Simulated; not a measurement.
# What other settings do to the phonons of AgF (model cell, started as NiAs type)

Aim: a phonon run on AgF (model cell, started as NiAs type) at the usual settings, then tests of other inputs against it.

Program: an electronic-structure code. Level of theory: DFT PBEsol, scalar-relativistic, plane waves, PAW. Results are calculated unless marked as measured.

The structure was built from a prototype and need not be the compound's stable phase.

## Step 1: The starting structure

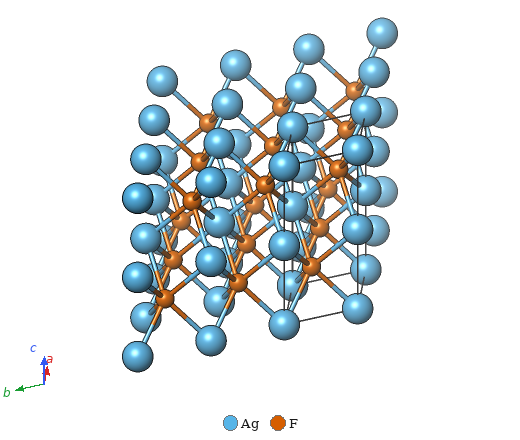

The cell as given, from a free direction (silver blue, fluorine orange). 3×3×1 cells are drawn. Bonds to atoms that aren't drawn are left out. Some periodic images of atoms are drawn too.

## Step 2: Modes at Γ

The cell comes from relaxations at this level that are not shown. The zone centre comes first: it holds the modes that light can see, as far as symmetry allows. No field response is asked, since the mesh shows no gap.

Input file input.yaml:

```yaml
crystal:
  lattice:
    - [3.0380659028, 2.5779e-06, 0.0]
    - [-1.5190351839, 2.6310409612, 0.0]
    - [0.0, 0.0, 6.8619586866]
  atoms:
    - { symbol: Ag, position: [0.0, 0.0, 0.0] }
    - { symbol: Ag, position: [0.0, 0.0, 0.5] }
    - { symbol: F, position: [0.3333333333, 0.6666666667, 0.25] }
    - { symbol: F, position: [0.6666666667, 0.3333333333, 0.75] }
kpoints:
  mp_grid: { grid: [15, 15, 6] }
hamiltonian:
  xc: pbesol
scf:
  occupations: { method: methfessel_paxton, width: 0.2 }
output:
  eigenvalues: true
phonons:
  method: dfpt
```

Command:

```console
> dft run input.yaml --threads 4 --pin off --max-ram 7168MiB --backend cpu --events-out ev --progress --plain --runs-dir out
```

Numbers of over 12 decimals in the logs are rounded to 6 here.

The program printed:

```text
Engine: dft, x86_64-unknown-linux-gnu
Pseudopotentials: kind: paw
Pseudopotential: Ag, paw, valence charge 19, recommended cutoff 420 eV (normal), Ag.paw
Pseudopotential: F, paw, valence charge 7, recommended cutoff 420 eV (normal), F.paw
Functional definition: PBEsol
  exchange = pbesol_x
  correlation = pbesol_c
Crystal: 4 atoms, lattice volume = 54.850 Å³
Basis set: ecut = 420 eV, 1079 PW (Γ), exchange–correlation on 48×48×96 points (8 copies of the dense FFT grid, shifted against one another)
Bands: 32, of which v1, the nominal top of the filled ones, is band 26 counted from 1 (25 counted from 0)
Symmetry: 24 space group operations
k-points: 368 of 1350 (irreducible under 2 space group operations, time reversal used)
Non-local potential: Ag, projectors of the file, l = 0: 3, l = 1: 2, l = 2: 2, l = 3: 1
Non-local potential: F, projectors of the file, l = 0: 2, l = 1: 2, l = 2: 1
PAW form: soft (Blöchl's): semilocal exchange-correlation on the pseudo side does not see the compensation charge
PAW frozen core: Ag, regenerated for the run's functional, and the local potential with it (the file was generated under x = pbe(κ = 0.804, μ = 0.219515), c = pbe(β = 0.066725))
PAW frozen core: F, regenerated for the run's functional, and the local potential with it (the file was generated under x = pbe(κ = 0.804, μ = 0.219515), c = pbe(β = 0.066725))
PAW one-centre angular grid: Ag, 590 points (default); XC on 64 Gauss nodes
PAW one-centre angular grid: F, 110 points (default); XC on 64 Gauss nodes
Initial density: superposition of atomic densities (neutral atoms: chi_scale 0, normalization atom), corrected by the library's trained network
Initial wavefunctions: pseudopotential atomic-orbital guess
Functional: x = pbesol(κ = 0.804, μ = 0.123457), c = pbesol(β = 0.046)
SCF iter   1: F=—  HF=-16643.177061 eV  |F-HF|=—  |Δ(HF+E_count)|=         —  Δρ=1.76e-2  dr2=1.19e-1  ethr=1.77e-3  ⟨swp⟩=4.7  Hψ=39663  notcnv=0
preconditioner: auto → LDOS  [metal: Δε(μ)=0.059 eV  Ē_g=13.144 eV  σ=0.200 eV  W_gap=0.25  n_scr=22 (ndim 8)  ℏωp=30.1 eV  f_vac=0.034  D(μ)=1.24/eV (n_scr^D=4)  β→1.0]
SCF iter   2: F=—  HF=-16643.212151 eV  |F-HF|=—  |Δ(HF+E_count)|=   3.51e-2  S|Δr|=    0.00e0  Δρ=2.42e-2  dr2=2.12e-1  ethr=2.29e-4  ⟨swp⟩=2.0  Hψ=25192  notcnv=0  defer=566
SCF iter   3: F=—  HF=-16643.152156 eV  |F-HF|=—  |Δ(HF+E_count)|=   6.00e-2  S|Δr|=    0.00e0  Δρ=7.62e-3  dr2=2.05e-2  ethr=2.29e-4  ⟨swp⟩=2.2  Hψ=17140  notcnv=0  defer=566
SCF iter   4: F=—  HF=-16643.145713 eV  |F-HF|=—  |Δ(HF+E_count)|=   6.44e-3  S|Δr|=    0.00e0  Δρ=5.95e-4  dr2=1.80e-4  ethr=3.95e-5  ⟨swp⟩=2.0  Hψ=17082  notcnv=0  defer=566
SCF iter   5: F=—  HF=-16643.145679 eV  |F-HF|=—  |Δ(HF+E_count)|=   3.48e-5  S|Δr|=    0.00e0  Δρ=7.19e-5  dr2=1.10e-6  ethr=3.46e-7  ⟨swp⟩=2.2  Hψ=18003  notcnv=0  defer=566
SCF iter   6: F=—  HF=-16643.145669 eV  |F-HF|=—  |Δ(HF+E_count)|=   9.49e-6  S|Δr|=    0.00e0  Δρ=6.76e-6  dr2=1.78e-8  ethr=2.11e-9  ⟨swp⟩=2.0  Hψ=18302  notcnv=0  defer=524
SCF iter   7: F=—  HF=-16643.145669 eV  |F-HF|=—  |Δ(HF+E_count)|=  1.27e-10  S|Δr|=    0.00e0  Δρ=7.60e-7  dr2=2.08e-10  ethr=3.42e-11  ⟨swp⟩=2.2  Hψ=15987  notcnv=0  defer=518
SCF iter   8: F=-16643.145669 eV  HF=-16643.145669 eV  |F-HF|=0.00e0  |Δ(HF+E_count)|=  7.28e-12  S|Δr|=    0.00e0  Δρ=7.76e-8  dr2=1.01e-12  ethr=1.00e-12  ⟨swp⟩=9.2  Hψ=55543  notcnv=0
SCF 1 converged in 8 iterations: F = -16643.145669 eV  dr2 = 1.01e-12
  greatest PAW one-centre occupation: 1.001 electrons in one spin orbital (limit 2), on the Ag atom at site 1 (counted from 0), in its partial waves of l = 0
DFPT response loops at Γ: preconditioner auto → Kerker (q_TF=auto, 2.704 Å⁻¹) (partly filled bands, converged f_vac=0.031); β = 1.00, the filter's whole step (`scf.mixing.beta` (0.50) is not read by the response loops under this deck's `scf.mixing.preconditioner`; to damp them name `kerker` or `kerker_dos`, under which they read `scf.mixing.beta`, and type it under 1.00, their step now; both keys bind the ground state too); Broyden in place of MSR1
SCF converged after 8 iterations
Stability not checked: this state was not tested for a lower state beside it, because cold or Methfessel-Paxton smearing, or corrected tetrahedra, fill the levels in a way that the test cannot read (fill_not_monotonic; see scf.lower_state_search)
Free energy (F): -16643.145669 eV
Harris-Foulkes:  -16643.145669 eV  (|F-HF|=0.00e0)
Internal energy: -16643.152227 eV  (E = F + TS)
E sigma→0 (E₀):  -16643.147308 eV
Entropy (-TS):   0.006557 eV (1.639 meV/atom)
Fermi energy:    10.301415 eV
--- Per-component energies (eV) ---
  E_band       = -625.256868
  E_kinetic    = 1465.817424
  E_local      = -5894.791751  (includes V_loc(G=0)·N_el)
  E_nonlocal   = 321.254040
  E_hartree    = 2555.269447
  E_xc         = -519.751237
  E_vxc        = -665.066560  (∫ρ·V_xc dr)
  E_paw        = -8062.253916  (= ΣΔE_a)
  E_vpaw       = -963.013296  (= ΣTr[D̂ρ^β])
  E_aug_tail   = 0.004373  (compensation charges beyond the density's cutoff)
  E_ewald      = -6509.430968
  E_core_change = 0.730363  (= ΣΔE_core)
  E_smearing   = 0.006557  (= −TS)
  E_closure    = 0.000000  (closes the sum)
  Σ components = -16643.145669   (vs F -16643.145669, Δ=0.00e0)
--- Band table (eV; the first three rows and the last of 368) ---
  k-point 0: bands = [... 22 lower, 9.0142, 9.0142, 9.7516, 9.7525, 9.7525, 14.2040, 15.7915, 22.9835, ... 2 higher]
  k-point 1: bands = [... 22 lower, 9.0560, 9.0560, 9.7046, 9.7046, 9.9817, 13.5348, 16.5340, 22.1055, ... 2 higher]
  k-point 2: bands = [... 22 lower, 9.1862, 9.1862, 9.5700, 9.5700, 10.6024, 12.4864, 17.8052, 20.6660, ... 2 higher]
  k-point 367: bands = [... 22 lower, 9.3964, 9.4974, 9.5789, 10.0815, 14.3586, 15.4186, 19.9223, 20.3645, ... 2 higher]
--- Phonons (Γ-DFPT): 4 representative perturbations + reference, on 368 of 1350 k-points (Σ response iterations 14) ---
  k mesh reduced under 2 symmetry operations, with k and −k counted as one. Each operation leaves every solved perturbation unchanged. A smaller set is not used because it would not reduce the number of displacements times k-points to solve
  ASR residual: 6.095e-5 → 0.000e0 eV/Å²; symmetrization residual: 1.323e-4 eV/Å²
  ASR residual per site (eV/Å²): 1.99e-5 1.99e-5 6.10e-5 6.10e-5
  Γ frequencies (cm⁻¹): -26.41 -26.41 0.00 0.00 0.00 40.58 40.58 116.10 116.10 164.11 258.48 314.38
  non-analytic LO–TO correction: not included (Born effective charges unavailable; polar crystals: no LO–TO splitting at Γ)
```

Elapsed: 50 s, on 4 threads of Intel Xeon 6975P-C (Granite Rapids), shared host; peak memory 1.9 GiB; 3 min of CPU time.

The column dr2 measures how far the density is from self-consistency, as an energy; F and HF (Harris–Foulkes) agree once it is small.

Numbers from this step:

```
volume per atom                                         : 13.71 Å³
gap on the k-mesh                                       : 0 eV
sum-rule residual before enforcement                    : 6.10e-5 eV/Å²
point group                                             : 6/mmm
highest optical mode at the zone centre (no LO-TO term) : 314.4 cm⁻¹
lowest optical zone-centre mode                         : -26.41 cm⁻¹
```

Patterns of degenerate modes are one choice out of their space. The modes at Γ (shares of kinetic energy by element, %) (negative means imaginary):

```
mode  frequency (cm⁻¹)  symmetry  Ag %  F %
   1             -26.4       E2g     0  100
   2             -26.4       E2g     0  100
   3               0.0  acoustic    85   15
   4               0.0  acoustic    85   15
   5               0.0  acoustic    85   15
   6              40.6       E2u   100    0
   7              40.6       E2u   100    0
   8             116.1       E1u    15   85
   9             116.1       E1u    15   85
  10             164.1       B2u   100    0
  11             258.5       A2u    15   85
  12             314.4       B1g     0  100
```

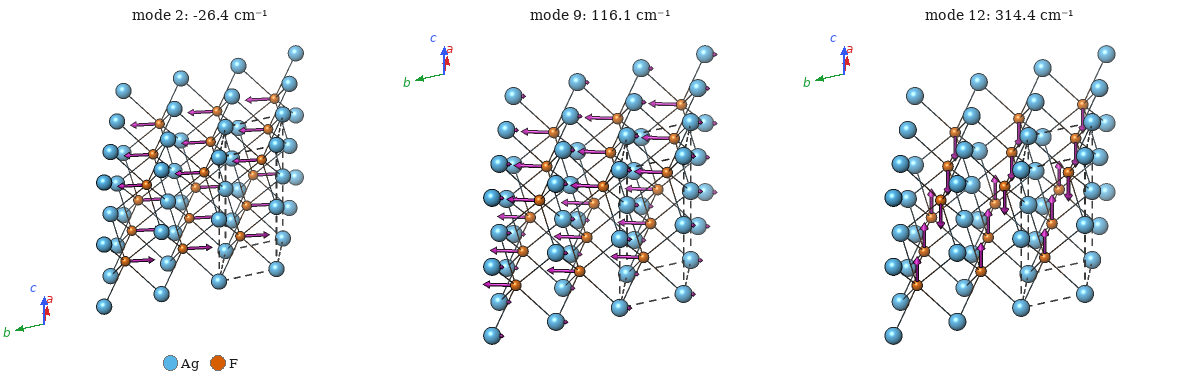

Displacement patterns of modes 2, 9 and 12 at Γ; arrows are exaggerated. Bonds to atoms that aren't drawn are left out. 3×3×1 cells are drawn. Some periodic images of atoms are drawn too.

Before it was imposed, the acoustic sum rule was missed by 6.1e-5 eV/Å². Small misses are needed for a sound result but don't prove that mesh and cutoff are converged. The lowest optical mode is imaginary, 26.4i cm⁻¹, so the energy falls along it.

## Step 3: The dispersion

Stability and thermal properties need the whole zone. Linear response on a 3×3×2 q mesh gives force constants as far as a supercell of that size would.

Changes to input.yaml since step 2:

```diff
@@ -20 +20,9 @@
   method: dfpt
+  qmesh: [3, 3, 2]
+  temperatures: { t_max: 1000, t_step: 50 }
+  qpath:
+    path:
+      - [[0.0, 0.0, 0.0], [0.5, 0.0, 0.0], [0.33333333, 0.33333333, 0.0], [0.0, 0.0, 0.0], [0.0, 0.0, 0.5], [0.5, 0.0, 0.5], [0.33333333, 0.33333333, 0.5], [0.0, 0.0, 0.5]]
+      - [[0.5, 0.0, 0.5], [0.5, 0.0, 0.0]]
+      - [[0.33333333, 0.33333333, 0.5], [0.33333333, 0.33333333, 0.0]]
+    npoints: 10
```

The program printed:

```text
Warning: phonons: the dynamical matrix that this run interpolates holds no multipole term above the dipole-dipole one, and a site of this crystal is no centre of inversion, so its interpolated transverse optical and acoustic branches and sound speeds can stay off near Gamma, and the density of states and the thermodynamics with them. What a run solves at a wave vector of phonons.qpoints, Gamma apart, where the deck admits one, is free of this, and under fd what a larger phonons.supercell samples
[...]
Crystal: 4 atoms, lattice volume = 54.850 Å³
Basis set: ecut = 420 eV, 1079 PW (Γ), exchange–correlation on 48×48×96 points (8 copies of the dense FFT grid, shifted against one another)
Bands: 32, of which v1, the nominal top of the filled ones, is band 26 counted from 1 (25 counted from 0)
Symmetry: 24 space group operations
k-points: 108 of 1350
[...]
SCF iter   1: F=—  HF=-16643.177056 eV  |F-HF|=—  |Δ(HF+E_count)|=         —  Δρ=1.76e-2  dr2=1.19e-1  ethr=1.77e-3  ⟨swp⟩=4.7  Hψ=11685  notcnv=0
[...]
SCF iter   8: F=-16643.145669 eV  HF=-16643.145669 eV  |F-HF|=3.64e-12  |Δ(HF+E_count)|=  3.64e-12  S|Δr|=    0.00e0  Δρ=7.69e-8  dr2=9.85e-13  ethr=1.00e-12  ⟨swp⟩=9.2  Hψ=16382  notcnv=0
SCF 1 converged in 8 iterations: F = -16643.145669 eV  dr2 = 9.85e-13
[...]
iter 1 solved again at ethr=6.20e-9 eV; its pass at ethr=3.10e-3 eV (dr2=3.23e-6 eV) is discarded
SCF iter   1: F=—  HF=-16643.145669 eV  |F-HF|=—  |Δ(HF+E_count)|=         —  Δρ=1.97e-7  dr2=1.19e-11  ethr=6.20e-9  ⟨swp⟩=3.7  Hψ=21308  notcnv=0
eigensolver tolerance schedule: the retry pair's looser diagonalisation over-reported the residual by 270894.67 of it (diagonalisation noise at 1.18 of the residual, at the tolerance the schedule requests for it); recorded, not acted on — ethr = c·dr2/N_el stays at c = 1.0e-1
[...]
SCF iter   2: F=—  HF=-16643.145669 eV  |F-HF|=—  |Δ(HF+E_count)|=   1.03e-9  S|Δr|=    0.00e0  Δρ=3.94e-7  dr2=5.42e-11  ethr=1.00e-12  ⟨swp⟩=2.3  Hψ=6320  notcnv=0
SCF iter   3: F=-16643.145669 eV  HF=-16643.145669 eV  |F-HF|=7.28e-12  |Δ(HF+E_count)|=  2.18e-11  S|Δr|=    0.00e0  Δρ=1.11e-7  dr2=3.93e-12  ethr=1.00e-12  ⟨swp⟩=2.9  Hψ=10093  notcnv=0
SCF 2 converged in 3 iterations: F = -16643.145669 eV  dr2 = 3.93e-12
phonons: the bands overlap, so this run is a metal and interpolates without the dipole-dipole term. If the crystal is really an insulator or semiconductor, its LO-TO splitting is missing
NSCF: frozen V_eff on 108 k-points
[...]
DFPT response loops at q = (0, 0, 0) (fractional): preconditioner auto → Kerker (q_TF=auto, 2.704 Å⁻¹) (partly filled bands, converged f_vac=0.031); β = 1.00, the filter's whole step (`scf.mixing.beta` (0.50) is not read by the response loops under this deck's `scf.mixing.preconditioner`; to damp them name `kerker` or `kerker_dos`, under which they read `scf.mixing.beta`, and type it under 1.00, their step now; both keys bind the ground state too); Broyden in place of MSR1
[...]
SCF converged after 8 iterations
[...]
Free energy (F): -16643.145669 eV
[...]
Internal energy: -16643.152227 eV  (E = F + TS)
E sigma→0 (E₀):  -16643.147308 eV
Entropy (-TS):   0.006557 eV (1.639 meV/atom)
Fermi energy:    10.301415 eV
[...]
--- Band table (eV; the first three rows and the last of 108) ---
  k-point 0: bands = [... 22 lower, 9.0142, 9.0142, 9.7516, 9.7525, 9.7525, 14.2040, 15.7915, 22.9835, ... 2 higher]
  k-point 1: bands = [... 22 lower, 9.0560, 9.0560, 9.7046, 9.7046, 9.9817, 13.5348, 16.5340, 22.1055, ... 2 higher]
  k-point 2: bands = [... 22 lower, 9.1862, 9.1862, 9.5700, 9.5700, 10.6024, 12.4864, 17.8052, 20.6660, ... 2 higher]
  k-point 107: bands = [... 22 lower, 9.1893, 9.1893, 10.2581, 10.2581, 17.9408, 17.9408, 18.1088, 18.1088, ... 2 higher]
--- Phonons (Γ-DFPT): 4 representative perturbations + reference (Σ response iterations 14) ---
  ASR residual: 5.151e-5 → 0.000e0 eV/Å²; symmetrization residual: 2.884e-6 eV/Å²
  ASR residual per site (eV/Å²): 2.44e-5 2.44e-5 5.15e-5 5.15e-5
[...]
--- Phonons (arbitrary-q DFPT): 6 irreducible q on the 3×3×2 mesh ---
  q = [0.0000, 0.0000, 0.0000] (star 1, of the zone-centre solve; hermiticity 7.87e-7, symmetrization 1.32e-7): -26.44 -26.44 -0.00 0.00 0.00 40.58 40.58 116.09 116.09 164.11 258.48 314.38
  q = [0.0000, 0.0000, -0.5000] (star 1, 4 solved perturbations in 1382 linear systems a pass and spin channel, the states on 676 of 1350 k-point pairs; hermiticity 6.06e-7, symmetrization 1.14e-7): -21.53 -21.53 -21.53 -21.53 82.31 82.31 82.31 82.31 111.13 111.13 296.54 296.54
[...]
sum rule: each row above includes the acoustic sum rule's correction from the zone centre's row sums; it moved no ω² by more than (0.86 cm⁻¹)²
  mesh force constants: q→R imaginary residual 1.17e-16; ASR residual 5.151e-5 → 0.000e0 eV/Å²; symmetrization residual 2.665e-15 eV/Å²
  interpolated dispersion: 93 rows × 12 modes
  density of states and harmonic sums: on the 24×24×10 q-mesh, interpolated from the force constants of a 3×3×2 supercell (no non-analytic term)
  largest difference from the sums on the solved wave vectors: F 1.19e-1 eV, S 1.51e-4 and C_V 3.23e-5 eV/K
  zero-point energy: 0.090728 eV/cell   skipped modes (ω ≤ 0): 371, of them read as no rigid motion or as one in doubt: 368 (9.047e-1 modes/cell left out, lowest -37.30 cm⁻¹)   left out of the sums: 7.54e-2 of the cell's modes: C_V's classical limit lies that fraction below 3 k_B per atom; for a crystal, a wire or a layer, F and S can be off by more, and a phonons.interpolated_qmesh denser along its periods is the remedy for the sampling
```

The job ended after 9.5 min (4 threads; peak memory 4.7 GiB).

Numbers from this step:

```yaml
sum_rule_residual_before_enforcement: 5.15e-5 eV/Å²
lowest_frequency_on_the_path: -37.28 cm⁻¹
highest_frequency_on_the_path_or_at_a_solved_wavevector: 314.4 cm⁻¹
lowest_optical_zone_centre_mode: -26.44 cm⁻¹
lowest_mode_on_the_q_mesh_acoustic_modes_at_gamma_apart: -35.71 cm⁻¹
```

Frequencies (cm⁻¹) solved at each irreducible wavevector; negative means imaginary. Frequencies by wavevector, by row:

```
q in reciprocal lattice units  star  mode 1  mode 2  mode 3  mode 4  mode 10  mode 11  mode 12
                        0 0 0     1   -26.4   -26.4       0       0    164.1    258.5    314.4
                     0 0 -0.5     1   -21.5   -21.5   -21.5   -21.5    111.1    296.5    296.5
                   0 0.3333 0     6   -20.2    36.2    50.4    59.7      216      222    261.2
                0 0.3333 -0.5     6    36.4    36.4    42.6    42.6    211.3    239.3    239.3
              0.3333 0.3333 0     2   -35.7   -35.7    74.6    80.7    202.1    218.3    225.6
           0.3333 0.3333 -0.5     2   -35.6   -35.6    76.6    76.6      220    229.5    229.5
```

Symmetry leaves 6 wavevectors to solve. The lowest mode among them, the acoustic zeros apart, lies at q = (0.333, 0.333, 0) and is imaginary, 35.7i cm⁻¹, so the energy falls along it.

[end of part 1 of 2]

[Logs are printed without paths, hosts, clocks, repeated set-up lines and the standing remarks that a program may print on its own settings, such as how far it seeks lower states.]

[Hosts, paths, dates, database ids (printed as entryN), source tags and the programs' standing remarks are cut or masked in the printed files.]
